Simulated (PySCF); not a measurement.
Run report: BHO₂, single-point calculation

System: BHO₂, SMILES O=BO.
Method: RKS PBE0-D4/def2-TZVPP, density fitting (PySCF 2.14.0).

The geometry is a minimum found at another level. The geometry comes from this level: PBE0-D4/def2-TZVP.

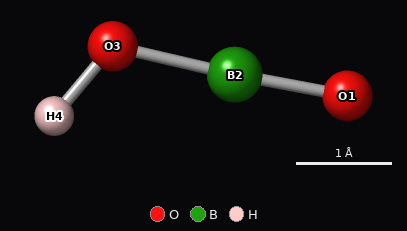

**Figure 1.** The structure (ball-and-stick view, seen on its broad side; atoms are numbered from 1 in the order of the input).

## The input
```python
import json, numpy as np
from pyscf import gto, scf, dft, mp, cc
EV, BOHR = 27.211386245988, 0.529177210903
mol = gto.M(atom="""
O -1.559329 0.530053 0.405140
B -0.425561 0.138733 0.241617
O 0.817357 -0.294484 0.119932
H 1.171819 -0.357426 -0.769963
""", basis="def2-tzvpp", charge=0, spin=0, max_memory=4335, verbose=0)
def mean_field(mol, dm=None):
    mf = dft.RKS(mol, xc="pbe0").density_fit()
    mf.conv_tol = 1e-9; mf.grids.level = 4
    mf.kernel(dm0=dm)
    if not mf.converged: mf = mf.newton().run(mf.mo_coeff, mf.mo_occ)
    assert mf.converged
    return mf
def d4(mol):
    from pyscf.dispersion.dftd4 import DFTD4Dispersion
    real = gto.M(atom=[(mol.atom_pure_symbol(i), mol.atom_coord(i)) for i in range(4)], unit='B', charge=mol.charge, spin=None, basis='def2-svp', verbose=0)
    r = DFTD4Dispersion(real, xc="pbe0", atm=True).get_dispersion(grad=True); return r["energy"], r["gradient"]
def energy_and_gradient(mol, dm=None):
    mf = mean_field(mol, dm); e, g = d4(mol)
    return mf, (mf.e_tot + e) * EV, (mf.nuc_grad_method().kernel()[:4] + g) * EV / BOHR
out = {}
mf = mean_field(mol); e = d4(mol)[0]
out.update(energy=(mf.e_tot + e) * EV, converged=True, dispersion=e * EV)
out['s2'] = mf.spin_square()[0]; out['nelec'] = mol.nelec
print(f"Total energy {out['energy']:.6f} eV, <S^2> {out['s2']:.4f}")
json.dump(out, open("out.json", "w"), default=float)
```

Launched with:
```bash
OMP_NUM_THREADS=2 python run.py
```

## Output
```
Total energy -4785.568522 eV, <S^2> 0.0000
```

## Results in brief

```csv
quantity,value
outcome,converged
total energy,−4785.5685 eV
dispersion energy,−0.0312 eV
hardware,"2 threads of Arm Neoverse V1, 23 GiB of memory available, shared host"
wall time,4.1 s (CPU time 7.1 s)
peak memory,0.41 GiB
```
